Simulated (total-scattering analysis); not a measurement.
# Structure factor of disordered W

Disordered W at 2590 K, in a periodic box of 600 atoms; classical molecular dynamics, EAM W potential (Zhou et al., Acta Mater. 49, 4005 (2001)). The density is 17.67 g/cm³. All curves are averages over 8.4 ps. How it was made: 600 atoms placed at random at 17.4 g/cm³, melted at 4990 K for 8 ps, cooled at 50 K/ps.

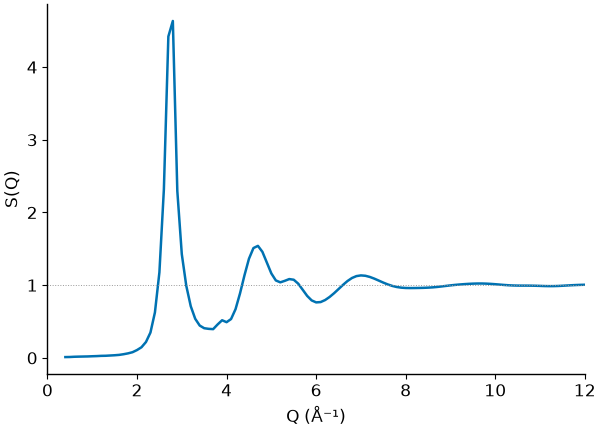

S(Q) has its highest peak at Q = 2.75 Å⁻¹, where it reaches about 5.2. With a single element every pair has the same weight, so X-rays and neutrons give the same S(Q). The nearest neighbours lie 2.81 Å apart. Further peaks follow at 4.7 and 7.0 Å⁻¹, lower and lower as S(Q) settles to 1.

Values given without a source come from calculations.

Run time: 2.5 min on 1 thread of Arm Neoverse V1, shared host (LAMMPS, dynamics of 71508 steps in all, W, 600 atoms).
